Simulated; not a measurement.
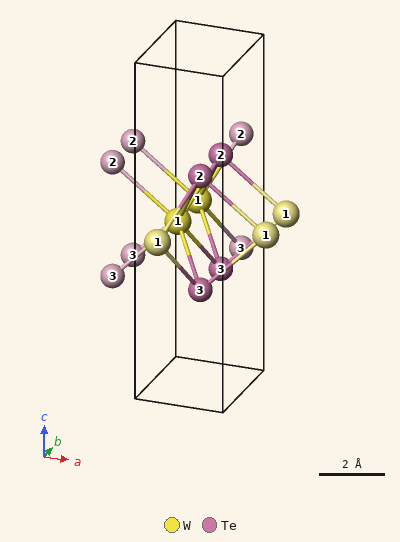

*The structure as given in the input (ball-and-stick view of the 1 × 2 repeat of the cell, with the vacuum cut short, seen slightly off an axis; neighbours outside the cell are drawn fainter; atoms are numbered from 1 in the order of the input).*

Near neighbours in the crystal (not all of them lie inside the picture): W has 6 Te at 2.73 Å; Te has 3 W at 2.73 Å.

# Wannier-function calculation, with input and output: WTe2

System: WTe2 (slab, 3 atoms in the cell).
Method: DFT, PBE, plane waves, PAW.

The geometry comes from this level: r2SCAN.

Input
```yaml
crystal:
  lattice:
    - [3.5603747514, 0.0, 0.0]
    - [-1.7801873757, 3.0833749817, 0.0]
    - [0.0, 0.0, 31.6987057624]
  atoms:
    - { symbol: W, position: [0.3333333333, 0.6666666667, 0.2839232639] }
    - { symbol: Te, position: [0.6666666667, 0.3333333333, 0.3404754325] }
    - { symbol: Te, position: [0.6666666667, 0.3333333333, 0.2273710952] }
  periodic: [true, true, false]
kpoints:
  mp_grid: { grid: [6, 6, 1] }
  band_path:
    path:
      - [0, 0, 0]
      - [0.5, 0, 0]
      - [0.3333333333333, 0.3333333333333, 0]
      - [0, 0, 0]
    npoints: 10
hamiltonian:
  xc: pbe
scf:
  occupations: { method: fixed }
  n_extra_bands: 6
output:
  forces: false
  stress: false
  eigenvalues: true
  wannier:
    kmesh: [6, 6, 1]
    projections: [{ species: Si, l: p }]
    minimise: true
    write_hr: true
    conv_tol: 1.0e-08
    max_iter: 1000
    disentanglement: { window: [-14.72, 5.3], frozen_window: [-7.22, -5.4] }
```

Machine: 4 threads of Arm Neoverse V1, 24 GiB of memory available, shared host.

Command:
```bash
dft run input.yaml --threads 4 --pin off --max-ram 5529MiB --backend cpu --events-out ev --progress --plain --runs-dir out
```

Output
```
Error: inconsistent input (output.wannier.projections[].species, crystal.atoms): output.wannier: Si is not a species of this cell
```

What the run reported

| quantity | value |
| --- | --- |
| outcome | refused by the program |

Diagnosis

Some settings of this run were drawn to be unusual or wrong. The program refused the input: “inconsistent input (output.wannier.projections[].species, crystal.atoms): output.wannier: Si is not a species of this cell”

Time and hardware: the run behind this (3 atoms in its input) lasted 0.05 s of wall time on 4 threads of Arm Neoverse V1. The machine was shared with other jobs. The program was a development build.
